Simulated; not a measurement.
# Al₂H₂ (singlet): trial inputs and their diagnosis at scale of all distances = 1.287

1 input is run for Al₂H₂ (singlet) as typed; the log has to tell whether the result can be used and what must change.

Computed with an electronic-structure code, Gaussian basis. Level: the settings change from run to run.

8 further runs of the same task are left out: 6 that didn't finish, 2 set aside as unsound or not needed.

## (1) The system

The geometry derives from a PBE0/def2-TZVP stationary point (not a proven minimum). All distances are scaled together.

4 atoms, charge 0, spin multiplicity 1.

Atoms are counted from 1 here; the program's logs count them from 0.

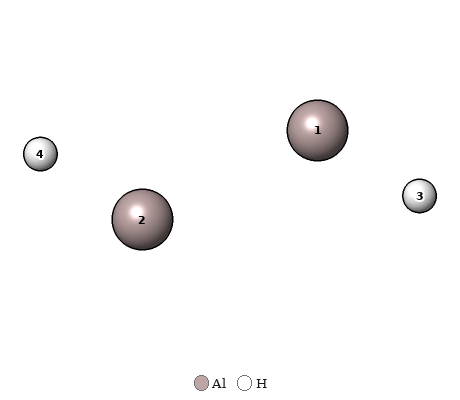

The geometry (aluminium light grey, hydrogen white); atoms are numbered from 1 in the order of the file.

## (2) Input 1

in.yaml

```yaml
crystal:
  periodic: [false, false, false]
  atoms:
    - {symbol: Al, position_ang: [0.000000, 0.197560, -1.683897]}
    - {symbol: Al, position_ang: [0.000000, 0.197560, -1.683897]}
    - {symbol: H, position_ang: [0.000000, 1.472197, 2.937598]}
    - {symbol: H, position_ang: [0.000000, -1.472197, -2.937598]}
basis:
  gaussian: {orbitals: STO-3G}
magnetization: {spin_polarized: false}
correlation: {method: ccsdt, electrons: outside_noble_gas}
accuracy: high
```

Run with:

```bash
dft run in.yaml --threads 1 --pin off --events-out ev --progress --plain --max-ram 2393MiB
```

What it wrote:

```text
Error: two nuclei lie on one point
```

It took 0.03 s on 1 thread of Arm Neoverse V1, shared host.

**Diagnosis.** The run was refused. One atom lies on top of another. The shortest distance is 0.00 Å, against 2.09 Å in the geometry of step 1. To mend it, restore its position.

## (3) Summary

```csv
input,level,ended,cause,time
1,CCSDT on RHF/STO-3G,refused,one atom lies on top of another,0.03 s
```

1 refused.
